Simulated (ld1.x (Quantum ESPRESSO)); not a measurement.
**Pseudopotential generation for Sm: TM, PBEsol**

Task: generate the file, and judge it by its errors in other configurations, its logarithmic derivatives, its ghosts and its cutoff.

Method: ld1.x (Quantum ESPRESSO) 7.5, PBEsol, scalar-relativistic.

## Step 1: Starting point

Typed settings, in words:

```
element                 : samarium (Sm, Z = 62)
type                    : norm-conserving Troullier–Martins (Kleinman–Bylander form)
frozen core             : [Xe]
valence charge          : 8
reference configuration : 4f6 5d0 6s2 6p0
partial waves           : 6s (bound): rc 2.60 bohr; 6p (bound, empty): rc 3.90 bohr; 5d (bound, empty): rc 0.85 bohr; 4f (bound): rc 1.15 bohr
local potential         : all-electron potential smoothed inside 2.90 bohr (lloc = -1)
core correction         : not asked for
```

The nodes and maxima of the atom's own shells, from an earlier all-electron run, set the scale for the radii.

All-electron outer shells of the reference configuration (PBEsol, scalar-relativistic, ld1.x):

```tsv
shell	level (eV)	outermost node (bohr)	outermost maximum (bohr)
5s	-43.30	0.69	1.27
5p	-23.25	0.74	1.43
6s	-3.60	1.70	3.66
4f	-2.51	–	0.61
5d	-1.70	0.84	2.17
6p	-1.19	2.06	4.94
```

## Step 2: Generation

Input file Sm.in:

```
 &input
   title='Sm', zed=62., rel=1, dft='PBESOL', iswitch=3,
   config='[Xe] 4f6 5d0 6s2 6p0',
   nld=4, rlderiv=4.25, eminld=-2.0, emaxld=5.0, deld=0.02
 /
 &inputp
   pseudotype=2, tm=.true., lloc=-1, rcloc=2.90,
   nlcc=.false.,
   file_pseudopw='Sm.UPF', file_wfcaegen='ae.wfc', file_wfcncgen='nc.wfc', file_beta='beta', file_chi='chi'
 /
4
6S  1  0   2.00   0.00  2.60  2.60  0.0
6P  2  1   0.00   0.00  3.90  3.90  0.0
5D  3  2   0.00   0.00  0.85  0.85  0.0
4F  4  3   6.00   0.00  1.15  1.15  0.0
 &test
   configts(1)='4f6 5d0 6s2 6p0'
 /
```

The run is started by

```bash
ld1.x < Sm.in > Sm.out
```

The output, Sm.out (without the banner and most projector matrices):

```text
     Program LD1 v.7.5
     --------------------------- All-electron run ----------------------------

     Sm
     scalar relativistic calculation

     atomic number is 62.00
     dft =PBESOL   lsd =0 sic =0 latt =0  beta=0.20 tr2=1.0E-14
     Exchange-correlation= PBESOL
                           (   1   4  10   8   0   0   0)
     mesh =1259 r(mesh) =  99.27220 a.u. xmin = -7.00 dx = 0.01250
     1 Ry =  13.60569312 eV, c = 137.03599908

     n l     nl                  e(Ry)          e(Ha)          e(eV)
     1 0     1S 1( 2.00)     -3429.4609     -1714.7305    -46660.1929
     2 0     2S 1( 2.00)      -560.4290      -280.2145     -7625.0243
     2 1     2P 1( 6.00)      -499.9710      -249.9855     -6802.4517
     3 0     3S 1( 2.00)      -122.7710       -61.3855     -1670.3848
     3 1     3P 1( 6.00)      -103.8747       -51.9373     -1413.2867
     4 0     4S 1( 2.00)       -24.3776       -12.1888      -331.6737
     4 1     4P 1( 6.00)       -18.1675        -9.0837      -247.1809
     3 2     3D 1(10.00)       -78.2849       -39.1424     -1065.1201
     5 0     5S 1( 2.00)        -3.1824        -1.5912       -43.2991
     5 1     5P 1( 6.00)        -1.7085        -0.8543       -23.2454
     4 2     4D 1(10.00)        -9.4584        -4.7292      -128.6883
     4 3     4F 1( 6.00)        -0.1844        -0.0922        -2.5083
     5 2     5D 1( 0.00)        -0.1249        -0.0624        -1.6991
     6 0     6S 1( 2.00)        -0.2646        -0.1323        -3.6004
     6 1     6P 1( 0.00)        -0.0876        -0.0438        -1.1916

     final scf error:  2.8E-15 reached in  29 iterations

     Etot =  -20847.073605 Ry,  -10423.536802 Ha, -283638.885979 eV

     Ekin =   22284.230085 Ry,   11142.115042 Ha,  303192.396016 eV
     Encl =  -50759.764611 Ry,  -25379.882306 Ha, -690621.780299 eV
     Eh   =    8091.569994 Ry,    4045.784997 Ha,  110091.418222 eV
     Exc  =    -463.109072 Ry,    -231.554536 Ha,   -6300.919916 eV

     normalization and overlap integrals

     s(1S/1S) =  1.000000  <r> =   0.0227  <r2> =    0.0007  r(max) =   0.0144
     s(2S/2S) =  1.000000  <r> =   0.0970  <r2> =    0.0111  r(max) =   0.0819
     s(2P/2P) =  1.000000  <r> =   0.0855  <r2> =    0.0089  r(max) =   0.0662
     s(3S/3S) =  1.000000  <r> =   0.2550  <r2> =    0.0743  r(max) =   0.2341
     s(3P/3P) =  1.000000  <r> =   0.2534  <r2> =    0.0744  r(max) =   0.2283
     s(4S/4S) =  1.000000  <r> =   0.5793  <r2> =    0.3787  r(max) =   0.5408
     s(4P/4P) =  1.000000  <r> =   0.6134  <r2> =    0.4280  r(max) =   0.5615
     s(3D/3D) =  1.000000  <r> =   0.2310  <r2> =    0.0628  r(max) =   0.1869
     s(5S/5S) =  1.000000  <r> =   1.4093  <r2> =    2.2363  r(max) =   1.2654
     s(5P/5P) =  1.000000  <r> =   1.6611  <r2> =    3.1422  r(max) =   1.4339
     s(4D/4D) =  1.000000  <r> =   0.6709  <r2> =    0.5225  r(max) =   0.5903
     s(4F/4F) =  1.000000  <r> =   1.0190  <r2> =    1.4706  r(max) =   0.6129
     s(5D/5D) =  1.000000  <r> =   3.3263  <r2> =   13.9297  r(max) =   2.1660
     s(6S/6S) =  1.000000  <r> =   4.2999  <r2> =   20.9977  r(max) =   3.6615
     s(6P/6P) =  1.000000  <r> =   5.9959  <r2> =   41.4113  r(max) =   4.9425

     ------------------------ End of All-electron run ------------------------

     --------------------- Generating NC pseudopotential ---------------------

      Generating local potential from pseudized AE potential:
      Matching radius rcloc =   2.9000

      Local pseudo, rcloc= 2.924 Estimated cut-off energy=     2.89 Ry

      Wfc   6S  rcut= 2.580  Using Troullier-Martins method

      Wfc   6P  rcut= 3.947  Using Troullier-Martins method

      Wfc   5D  rcut= 0.859  Using Troullier-Martins method

      Wfc   4F  rcut= 1.159  Using Troullier-Martins method

     ------------------- End of pseudopotential generation -------------------

     [... the all-electron block is printed once more ...]


     Computing logarithmic derivative in   4.22760
     Message from routine run_pseudo:
     Warning: convergence not achieved

       Warning: n=3, l=2 expected 0 nodes, found 2
       Setting wfc to zero for this iteration
       (This warning will only be printed once per wavefunction)

     Computing logarithmic derivative in   4.22760
     Computing the partial wave expansion
     R is outside the sphere for l=    0 j= 0.00
     R is outside the sphere for l=    1 j= 0.00
     R is outside the sphere for l=    2 j= 0.00
     R is outside the sphere for l=    3 j= 0.00

     ---------------------- Testing the pseudopotential ----------------------

     Sm
     scalar relativistic calculation

     atomic number is 62.00   valence charge is  8.00
     dft =PBESOL   lsd =0 sic =0 latt =0  beta=0.20 tr2=1.0E-14
     mesh =1259 r(mesh) =  99.27220 xmin = -7.00 dx = 0.01250

     n l     nl             e AE (Ry)        e PS (Ry)    De AE-PS (Ry)
     4 3     4F   1( 6.00)       -0.18435       -0.18431       -0.00004
     3 2     5D   1( 0.00)       -0.12488       -0.12488        0.00000
     1 0     6S   1( 2.00)       -0.26463       -0.26462       -0.00000
     2 1     6P   1( 0.00)       -0.08758       -0.08758       -0.00000

     eps = 2.1E-12  iter =201

     Etot =  -20847.073605 Ry,  -10423.536802 Ha, -283638.885979 eV
     Etotps =   -39.474119 Ry,     -19.737059 Ha,    -537.072743 eV

     Ekin =     158.774510 Ry,      79.387255 Ha,    2160.237255 eV
     Encl =     -97.695117 Ry,     -48.847558 Ha,   -1329.209776 eV
     Ehrt =      40.390889 Ry,      20.195445 Ha,     549.546044 eV
     Ecxc =      -8.495902 Ry,      -4.247951 Ha,    -115.592640 eV
     Epseu=    -132.448499 Ry,     -66.224249 Ha,   -1802.053626 eV

     ---------------------- End of pseudopotential test ----------------------
```

It took 5.4 s on 1 thread of Neoverse-V1, shared host. This counts the later configuration tests of the new file too.

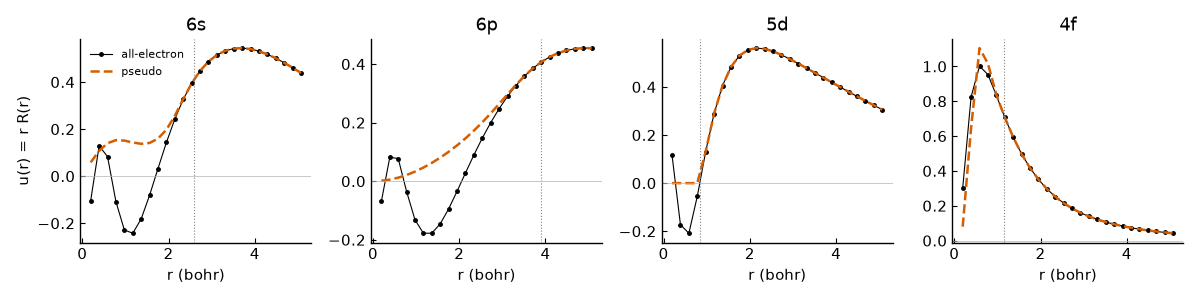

Bound waves of the atom and their pseudo partners (6s, 6p, 5d, 4f), with the matching radii dotted. The curves join 26 sampled radii, too few to resolve the innermost nodes.

(Continued in part 2 of 2.)
